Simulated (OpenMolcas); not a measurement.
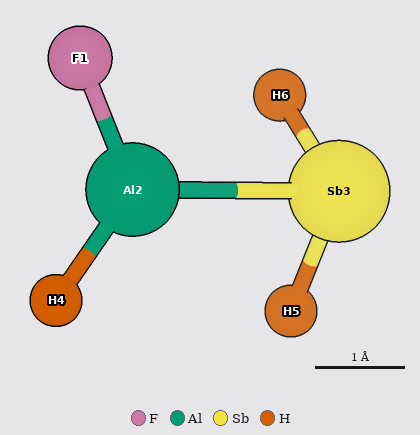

Figure 1. The structure as given in the input (ball-and-stick view, seen at a tilt; atoms are numbered from 1 in the order of the input). Sticks mark near contacts. Bond lengths as drawn: Al–F 1.65 Å, Al–H 1.58 Å, Al–Sb 2.64 Å and H–Sb 1.71 Å.

**Run report: AlSbH3F, single-point calculation (part 1 of 2)**

- system: AlSbH3F, SMILES [F][AlH][SbH2]
- method: FNO-MP2/ANO-R2, RHF, sfX2C, in an applied electric field (OpenMolcas 26.06)

The geometry comes from this level: PBE0-D4/def2-TZVP.

### The input
```
* AlFH3Sb FNO-MP2

&gateway
 xbas
 F.ANO-R2
 Al.ANO-R2
 Sb.ANO-R2
 H.ANO-R2
 End of Basis
 zmat
 F1
 Al2 1 1.652973
 Sb3 2 2.636097 1 116.30227
 H4 2 1.58159 1 116.37019 3 177.39073
 H5 3 1.709931 2 88.34004 4 36.8447
 H6 3 1.708777 5 91.59395 2 -87.73794
 End of ZMAT
 ricd
 acd
 finite
 rx2c

&seward

&ffpt
 dipole
 Y 0.005

&scf
 prorbitals=1 1

&mbpt2
 fnomp2=0.8
 domp2
 frozen=24
```

Run on 1 thread of Intel Xeon (Sapphire Rapids), 16 GiB of memory available, shared host.

Launched with:
```bash
export MOLCAS_MEM=1860
pymolcas mol.inp > mol.log
```

### The program's output
```
--- Start Module: gateway ---

                                              &GATEWAY

                       available to each process: 1.9 GB of memory, 1 thread

++    Symmetry information:
      ---------------------

                    Character Table for C1

                             E
                    a        1  x, y, xy, Rz, z, xz, Ry, yz, Rx, I
--

++    Basis set information:
      ----------------------

      Basis set label: F.ANO-R...4S4P2D1F.

      Electronic valence basis set:
      ------------------
      Associated Effective Charge   9.000000 au
      Associated Actual Charge      9.000000 au
      Nuclear Model: Finite nucleus - Gaussian distribution
        Gaussian exponent, Xi/bohr**(-2):  5.35469E+08

      Shell  nPrim  nBasis  Cartesian Spherical Contaminant
         s      13       4        X
         p       8       4        X
         d       4       2                 X
         f       3       1                 X

      Basis set label: AL.ANO-R...5S5P3D1F.

      Electronic valence basis set:
      ------------------
      Associated Effective Charge  13.000000 au
      Associated Actual Charge     13.000000 au
      Nuclear Model: Finite nucleus - Gaussian distribution
        Gaussian exponent, Xi/bohr**(-2):  4.43360E+08

      Shell  nPrim  nBasis  Cartesian Spherical Contaminant
         s      16       5        X
         p      11       5        X
         d       7       3                 X
         f       5       1                 X

      Basis set label: SB.ANO-R...7S6P4D2F1G.

      Electronic valence basis set:
      ------------------
      Associated Effective Charge  51.000000 au
      Associated Actual Charge     51.000000 au
      Nuclear Model: Finite nucleus - Gaussian distribution
        Gaussian exponent, Xi/bohr**(-2):  1.89752E+08

      Shell  nPrim  nBasis  Cartesian Spherical Contaminant
         s      23       7        X
         p      18       6        X
         d      12       4                 X
         f       6       2                 X
         g       5       1                 X

      Basis set label: H.ANO-R...3S2P1D.

      Electronic valence basis set:
      ------------------
      Associated Effective Charge   1.000000 au
      Associated Actual Charge      1.000000 au
      Nuclear Model: Finite nucleus - Gaussian distribution
        Gaussian exponent, Xi/bohr**(-2):  2.12482E+09

      Shell  nPrim  nBasis  Cartesian Spherical Contaminant
         s       7       3        X
         p       4       2        X
         d       2       1                 X
--

++    Molecular structure info:
      -------------------------

                    ************************************************
                    **** Cartesian Coordinates / bohr, angstrom ****
                    ************************************************

     Center  Label                x              y              z                     x              y              z
        1      F1               0.000000       0.000000       0.000000              0.000000       0.000000       0.000000
        2      AL2              0.000000       0.000000       3.123666              0.000000       0.000000       1.652973
        3      SB3              4.465761       0.000000       5.331003              2.363179       0.000000       2.821045
        4      H4              -2.674993       0.121904       4.451186             -1.415545       0.064509       2.355466
        5      H5               3.194022      -1.801808       7.692671              1.690204      -0.953476       4.070786
        6      H6               5.185561      -2.624725       3.593210              2.744081      -1.388945       1.901445

                    ***************************************
                    *    InterNuclear Distances / bohr    *
                    ***************************************

               1 F1            2 AL2           3 SB3           4 H4            5 H5            6 H6
    1 F1       0.000000
    2 AL2      3.123666        0.000000
    3 SB3      6.954323        4.981501        0.000000
    4 H4       5.194565        2.988772        7.195784        0.000000
    5 H5       8.522058        5.858677        3.231301        6.975187        0.000000
    6 H6       6.833036        5.830926        3.229121        8.370688        4.631307        0.000000

                    *******************************************
                    *    InterNuclear Distances / angstrom    *
                    *******************************************

               1 F1            2 AL2           3 SB3           4 H4            5 H5            6 H6
    1 F1       0.000000
    2 AL2      1.652973        0.000000
    3 SB3      3.680069        2.636097        0.000000
    4 H4       2.748846        1.581590        3.807845        0.000000
    5 H5       4.509679        3.100278        1.709931        3.691110        0.000000
    6 H6       3.615887        3.085593        1.708777        4.429577        2.450782        0.000000
--

            Nuclear Potential Energy            288.59745230 au

--- Stop Module: gateway /rc=_RC_ALL_IS_WELL_ ---
--- Module gateway spent 5 seconds ---

--- Start Module: seward ---

                                              &SEWARD

                       available to each process: 1.9 GB of memory, 1 thread

               SEWARD will generate:
                  Multipole Moment integrals up to order  2
                  Kinetic Energy integrals
                  Nuclear Attraction integrals (finite nuclei - Gaussian type)
                  One-Electron Hamiltonian integrals
                  Velocity integrals
                  Relativistic X2C integrals
                  Orbital angular momentum around (  3.2116  -0.0255   4.3829 )
                  Velocity quadrupole around (  3.2116  -0.0255   4.3829 )
                  RI decomposed two-electron repulsion integrals stored Cholesky style
                   - aCD auxiliary basis
                   - CD Threshold:   1.00E-04

                   Integrals are discarded if absolute value <: 1.00E-14
                   Integral cutoff threshold is set to       <: 1.00E-16

            Nuclear Potential Energy            288.59745230 au

      Basis set specifications :
      Symmetry species         a
      Basis functions          185

--- Stop Module: seward /rc=_RC_ALL_IS_WELL_ ---
--- Module seward spent 38 seconds ---

--- Start Module: ffpt ---

                                               &FFPT

                       available to each process: 1.9 GB of memory, 1 thread

      Header of the ONEINT file:
      --------------------------

      Cartesian coordinates in angstrom:
      -----------------------------------------------------
      No.  Label        X            Y            Z
      -----------------------------------------------------
       1   F1         0.00000000   0.00000000   0.00000000
       2   AL2        0.00000000   0.00000000   1.65297300
       3   SB3        2.36317891   0.00000000   2.82104526
       4   H4        -1.41554531   0.06450903   2.35546640
       5   H5         1.69020359  -0.95347552   4.07078631
       6   H6         2.74408093  -1.38894464   1.90144465
      -----------------------------------------------------
      Nuclear repulsion energy =  288.59745230

      The following tasks will be executed:
      -------------------------------------

      FFPT    DIPO    COMP    COMP0   Y= 0.005000

--- Stop Module: ffpt /rc=_RC_ALL_IS_WELL_ ---

--- Start Module: scf ---

                                                &SCF

                       available to each process: 1.9 GB of memory, 1 thread

++    Input section:
      --------------

      Header of the integral files:

      Cartesian coordinates in angstrom:
      -----------------------------------------------------
      No.  Label        X            Y            Z
      -----------------------------------------------------
       1   F1         0.00000000   0.00000000   0.00000000
       2   AL2        0.00000000   0.00000000   1.65297300
       3   SB3        2.36317891   0.00000000   2.82104526
       4   H4        -1.41554531   0.06450903   2.35546640
       5   H5         1.69020359  -0.95347552   4.07078631
       6   H6         2.74408093  -1.38894464   1.90144465
      -----------------------------------------------------
      Nuclear repulsion energy =  288.58563185
--

++    Orbital specifications:
      -----------------------

      Symmetry species               1
                                     a
      Frozen orbitals                0
      Occupied orbitals             38
      Secondary orbitals           147
      Deleted orbitals               0
      Total number of orbitals     185
      Number of basis functions    185
--

      Molecular charge                           0.000

++    Optimization specifications:
      ----------------------------

      SCF Algorithm: LK-RI/DF
      LK screening threshold:                     4.50E-02
      Local-Exchange (LK) algorithm.
       - the density matrix is decomposed
      The actual AO density is used
      Number of density matrices in core                 5
      Maximum number of NDDO SCF iterations            400
      Maximum number of HF SCF iterations              400
      Threshold for SCF energy change             1.00E-09
      Threshold for density matrix                1.00E-04
      Threshold for Fock matrix                   1.50E-04
      Threshold for linear dependence             1.00E-09
      Threshold at which DIIS is turned on        1.50E-01
      Maximum depth in the DIIS procedure                5
      Maximum depth in the BFGS Hessian update          30
      Threshold at which QNR/C2DIIS is turned on  7.50E-02
      Threshold for Norm(delta) (QNR/C2DIIS)      1.00E-03
      All orbitals punched on: SCFORB
--

      Input vectors read from INPORB
      Orbital file label: *Guess orbitals

++ Convergence information
                                   SCF        iterations: Energy and convergence statistics

Iter     Tot. SCF        One-elec.       Two-elec.     Energy      Max Dij or  Max Fij      DNorm      TNorm      AccCon     Time
         Energy          Energy          Energy        Change      Delta Norm                                                in Sec.

 The total and one-electron energies are shifted by a value of      6000. a.u.

   1  -821.486676381 -3947.627487446  2837.555179212   0.00E+00    1.24E-01*   1.20E-01*    1.22E+01   6.77E+02   None         1.
   2  -821.727832156 -3957.575679561  2847.262215552  -2.41E-01*   8.33E-02*   7.16E-02*    1.21E+01   6.78E+02   EDIIS        1.
   3  -821.759287498 -3955.366863217  2845.021943866  -3.15E-02*   2.06E-02*   2.23E-02*    1.21E+01   6.78E+02   c2DIIS       1.
   4  -821.780790848 -3955.959778955  2845.593356255  -2.15E-02*   1.30E-02*   1.82E-03*    1.21E+01   6.78E+02   QNRc2DIIS    1.
   5  -821.781090854 -3956.135242004  2845.768519297  -3.00E-04*   1.00E-02*   8.36E-04*    1.21E+01   6.78E+02   QNRc2DIIS    1.
   6  -821.781150272 -3956.036514635  2845.669732510  -5.94E-05*   1.18E-03*   4.67E-04*    1.21E+01   6.78E+02   QNRc2DIIS    1.
   7  -821.781155087 -3956.079396257  2845.712609317  -4.82E-06*   5.84E-04    7.77E-05     1.21E+01   6.78E+02   QNRc2DIIS    1.
   8  -821.781155544 -3956.082124581  2845.715337185  -4.56E-07*   1.63E-04    2.96E-05     1.21E+01   6.78E+02   QNRc2DIIS    1.
   9  -821.781155574 -3956.074558792  2845.707771365  -3.04E-08*   4.14E-05    1.21E-05     1.21E+01   6.78E+02   QNRc2DIIS    1.
  10  -821.781155578 -3956.076348566  2845.709561135  -4.45E-09*   1.85E-05    4.20E-06     1.21E+01   6.78E+02   QNRc2DIIS    1.
  11  -821.781155579 -3956.076681968  2845.709894536  -4.17E-10    7.20E-06    9.95E-07     1.21E+01   6.78E+02   QNRc2DIIS    1.

       Convergence after  11 Iterations
--

 *****************************************************************************************************************************
 *                                             SCF/KS-DFT Program, Final results                                             *
 *                                                       Final Results                                                       *
 *****************************************************************************************************************************

::    Total SCF energy                              -6821.7811555789
      One-electron energy                           -9956.0766819678
      Two-electron energy                            2845.7098945362
      Nuclear repulsion energy                        288.5856318527
      Kinetic energy (interpolated)                  7804.8367197278
      Virial theorem                                    0.8740453389
      Total spin, S(S+1)                                0.0000000000
      Total spin, S                                     0.0000000000
      Max non-diagonal density matrix element           0.0000081631
      Max non-diagonal Fock matrix element              0.0000007174

      All orbitals with orbital energies smaller than  E(LUMO)+0.5 are printed

++    Molecular orbitals:
      -------------------

      Title: SCF orbitals

      Molecular orbitals for symmetry species 1: a

          Some orbital energies have been scaled by powers of 10, the power is written right after the orbital index

          Orbital            1 (1)     2         3         4         5         6         7         8         9        10
          Energy         -112.6098 -174.8409 -156.7998 -156.7997 -156.7995  -58.6275  -35.7696  -29.7303  -29.7300  -29.7293
          Occ. No.          2.0000    2.0000    2.0000    2.0000    2.0000    2.0000    2.0000    2.0000    2.0000    2.0000

          Orbital           11        12        13        14        15        16        17        18        19        20
          Energy          -26.2747  -20.4907  -20.4907  -20.4899  -20.4894  -20.4892   -6.4707   -4.9381   -4.5316   -4.5306
          Occ. No.          2.0000    2.0000    2.0000    2.0000    2.0000    2.0000    2.0000    2.0000    2.0000    2.0000

          Orbital           21        22        23        24        25        26        27        28        29        30
          Energy           -4.5286   -3.2337   -3.2322   -3.2310   -1.6171   -1.6149   -1.6120   -1.6107   -1.6086   -1.5415
          Occ. No.          2.0000    2.0000    2.0000    2.0000    2.0000    2.0000    2.0000    2.0000    2.0000    2.0000

          Orbital           31        32        33        34        35        36        37        38        39        40
          Energy           -0.7442   -0.6762   -0.6262   -0.6215   -0.5046   -0.4631   -0.4019   -0.3409    0.0321    0.0548
          Occ. No.          2.0000    2.0000    2.0000    2.0000    2.0000    2.0000    2.0000    2.0000    0.0000    0.0000

          Orbital           41        42        43        44        45        46        47        48        49        50
          Energy            0.0813    0.0927    0.1106    0.1304    0.1673    0.1768    0.2032    0.2307    0.2397    0.2864
          Occ. No.          0.0000    0.0000    0.0000    0.0000    0.0000    0.0000    0.0000    0.0000    0.0000    0.0000

          Orbital           51        52        53        54        55        56        57        58        59
          Energy            0.3138    0.3245    0.3600    0.3783    0.4188    0.4438    0.4677    0.4949    0.5081
          Occ. No.          0.0000    0.0000    0.0000    0.0000    0.0000    0.0000    0.0000    0.0000    0.0000

--

++    Molecular charges:
      ------------------

      Mulliken charges per centre and basis function type
      ---------------------------------------------------
```

Cost: the OpenMolcas run behind this (6 atoms in its input) took 62 s (wall time) on one thread of Intel Xeon Platinum 8488C (Sapphire Rapids). The machine was shared with other jobs, which can slow a run.
